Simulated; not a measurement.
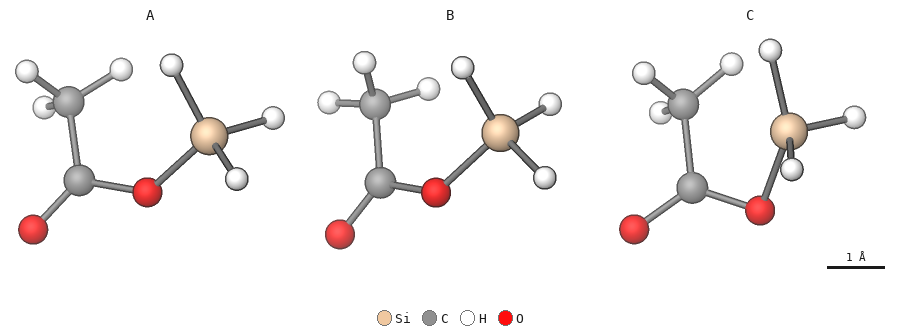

3 geometries from one relaxation of C2H6O2Si (started from a transition state, displaced along its imaginary mode), in shuffled order. A ball-and-stick model, seen at a tilt.

The calculation used an electronic-structure code, RKS PBE0-D4/def2-TZVP. (force threshold 0.005 eV/Å; at most 200 steps)

Order the frames from highest to lowest energy.

Answer. C, A, B. They are steps 0, 6, 26, at +54.6 kcal/mol, +1.72 kcal/mol relative to the last. An H atom moves most after the best rigid fit: 0.95 Å. By element the largest moves are H 0.95 Å, O 0.84 Å, Si 0.42 Å, C 0.41 Å. Among the contacts that change: C–Si 2.359 → 3.100 Å, C–Si 2.267 → 2.752 Å, C–O 1.279 → 1.354 Å, O–Si 1.729 → 1.662 Å. Among the angles between lasting bonds that change: H–Si–O 146.9° → 110.4°, Si–O–C 96.6° → 131.5°, H–Si–O 93.9° → 110.4°. Among other motions, groups turn about O–Si by about 70°, C–C by about 60°, C–O by about 40°. After 24 accepted moves (26 points after the start) the energy has fallen by 54.6 kcal/mol. Largest force component: 4.9 eV/Å at the start, 0.0014 eV/Å at the end. The line search rejected the trial steps at points 18, 25 of the run, counted from 0. The run took 80 s on 4 threads of Arm Neoverse V1, with other jobs on the host.
